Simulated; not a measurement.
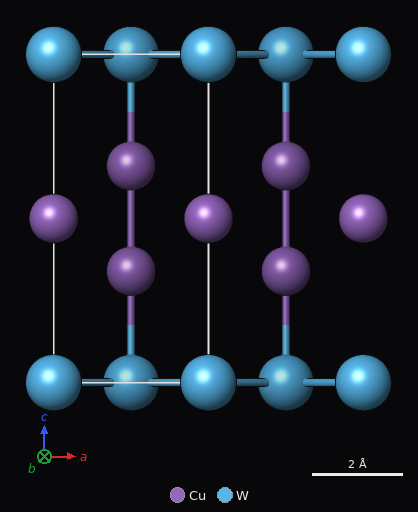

Starting structure of solid Cu3W2 (a generated structure, set up in P4/mmm). A ball-and-stick model of the cell of the calculation, repeated 2 × 1 × 1 with one cell outlined, seen along the b axis.

All numbers below come from an electronic-structure code, DFT PBE, scalar-relativistic, plane waves, PAW.

The input:
```yaml
crystal:
  lattice:
    - [3.4729481677, 0.0, 0.0]
    - [0.0, 3.4729481677, 0.0]
    - [0.0, 0.0, 7.3630354864]
  atoms:
    - { symbol: Cu, position: [0.0, 0.0, 0.5] }
    - { symbol: Cu, position: [0.5, 0.5, 0.6600618564] }
    - { symbol: Cu, position: [0.5, 0.5, 0.3399381436] }
    - { symbol: W, position: [0.0, 0.0, 0.0] }
    - { symbol: W, position: [0.5, 0.5, 0.0] }
basis:
  ecutwfc: 420
kpoints:
  mp_grid: { grid: [12, 12, 6] }
hamiltonian:
  xc: pbe
scf:
  occupations: { method: gaussian, width: 0.1 }
output:
  forces: true
  stress: true
  eigenvalues: true
  write_density: true
  write_potential: true
  elf: true
  volumetric_format: npy
relax:
  adjacent_minimum: "off"
  f_tol: 0.01
  max_steps: 80
  cell: { stress_tol: 0.05 }
```

Launched with:
```bash
dft run input.yaml --threads 1 --pin off --max-ram 2560MiB --backend cpu --events-out ev --progress --plain --runs-dir out
```

Question: Where does the relaxation end?

Answer: Over 3 accepted moves (4 points after the start) the energy falls by 0.5 meV per atom. Largest force component: 0.049 eV/Å at the start, 0.0067 eV/Å at the end. Pressure: 0.49 GPa at the start and −0.01 GPa at the end. At 1 point the geometry stayed and the basis and grid were re-selected for the new cell (energy shift of less than 0.05 meV per atom at most each time). No atom moves by more than 0.005 Å relative to the cell. Cell: a = b 3.473 → 3.484 Å (+0.3 %), c 7.363 → 7.332 Å (−0.4 %). Volume +0.2 %. Among the contacts that change: Cu2–W5 2.503 → 2.489 Å, W4–W5 2.456 → 2.463 Å. The space group stays P4/mmm (No. 123). The run took 4.8 min on 1 thread of Intel(R) Xeon(R) Processor @ 2.50GHz (Skylake/Cascade Lake) (shared host), peak memory 0.65 GiB.

The structure at the end:

```
Cu W
1.0
     3.48388    0.00000    0.00000
     0.00000    3.48388    0.00000
     0.00000    0.00000    7.33196
Cu W
3 2
Direct
  0.00000 0.00000 0.50000
  0.50000 0.50000 0.66055
  0.50000 0.50000 0.33945
  0.00000 0.00000 0.00000
  0.50000 0.50000 0.00000
```
